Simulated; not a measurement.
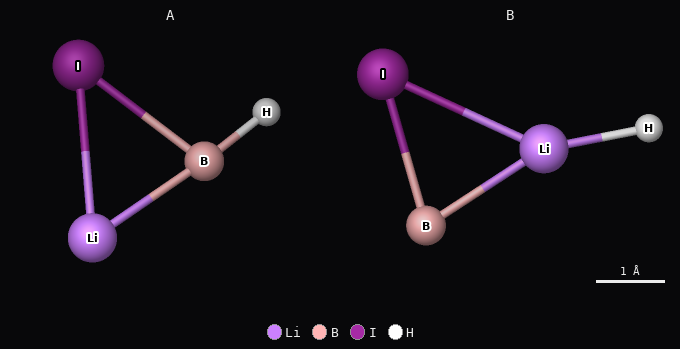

Two geometries of LiBHI, drawn at one scale. One is the start of a relaxation, the other its converged end. Style: ball-and-stick. Shown face on.

The calculation used RKS PBE-D4/def2-SVP. (force threshold 0.03 eV/Å; at most 250 steps)

Which of the two is the end point?

Structure A is the relaxed one. The atom that moves furthest after the best rigid fit is the Li atom (2.16 Å). By element the largest moves are Li 2.16 Å, B 1.99 Å, H 0.75 Å, I 0.55 Å. Some distances before and after: B–H 3.594 → 1.228 Å, H–Li 1.590 → 3.318 Å, I–Li 2.632 → 2.667 Å, B–I 2.325 → 2.343 Å. New bonds form, among them: B–H (3.59 → 1.23 Å). Bonds break, among them: H–Li (1.59 → 3.32 Å). Over 30 accepted moves (33 points after the start) the energy falls by 319.1 kJ/mol. Largest force component: 1.5 eV/Å at the start, 0.0055 eV/Å at the end. The line search rejected the trial steps at points 22, 29, 30 of the run, counted from 0.

Run time: the run behind this (4 atoms in its input) took 29 s of wall time on 2 threads of Arm Neoverse V2. Launch command: `dft run in.yaml --threads 2 --pin off --events-out ev --progress --plain --max-ram 4352MiB`. The host was shared, so the time is rough. The program was a development build.
